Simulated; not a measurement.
The system is Au wire along [110], 2 atoms a period.

The structure is that after relaxation.

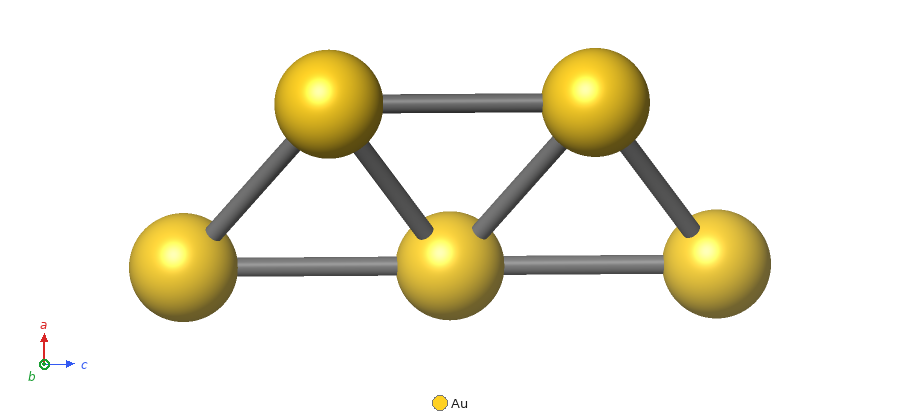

The structure (gold yellow). 1×1×2 cells are drawn. Some periodic images of atoms are drawn too.

The cell holds 2 atoms: 2 Au. Its edges and angles: a = 8.880 Å, b = 8.271 Å, c = 2.816 Å, α = 90.0°, β = 90.0°, γ = 90.0°. Vacuum lies along a and b. The structure's axis is c.

```xyz
2
Lattice="8.8800 0.0000 0.0000 0.0000 8.2710 0.0000 0.0000 0.0000 2.8163" Properties=species:S:1:pos:R:3
Au    3.5261    3.4024    0.0000
Au    5.3539    4.8684    1.4082
```

Computed with an electronic-structure code: DFT PBE, plane waves, PAW; relaxation at a fixed period. Run with stretch 1.06, cutoff 420 eV, 1×1×22 k-mesh, smearing width 0.05 eV. Values taken over the cell's volume include its vacuum. Spin-orbit coupling is left out.

Question: Give the electronic bands at this level of theory.

An even count of 38 valence electrons could fill 19 bands, but bands overlap in energy here, so the system is a metal. Of the bands kept, 2 cross the Fermi level on this path.

The electronic bands at the labelled points (eV, zero at the Fermi level):

```csv
point,band 16,band 17,band 18,band 19,band 20,band 21,band 22,band 23
Γ,-1.75,-1.53,-1.21,-0.77,-0.33,2.74,2.98,4.56
Z,-1.74,-1.26,-1.26,2.71,2.71,4.99,4.99,7.83
```

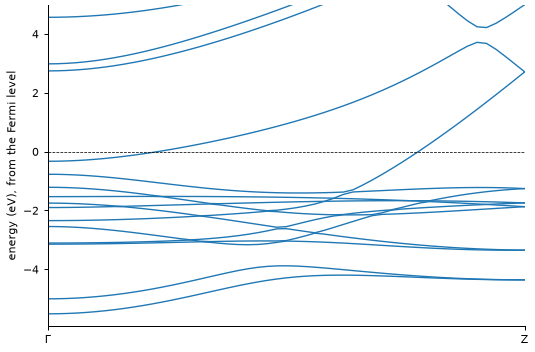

Electronic bands along the path.

Cost of the run (relaxation of atoms and bands, PBE, Au, 2 atoms, k-mesh 1×1×22, cutoff 420 eV): 2.3 s of wall time on 8 threads of Arm Neoverse V1, shared host.

[Logs are printed without paths, hosts, clocks, repeated set-up lines and the standing remarks that a program may print on its own settings, such as how far it seeks lower states.]

[Hosts, paths, dates, database ids (printed as entryN), source tags and the programs' standing remarks are cut or masked in the printed files.]
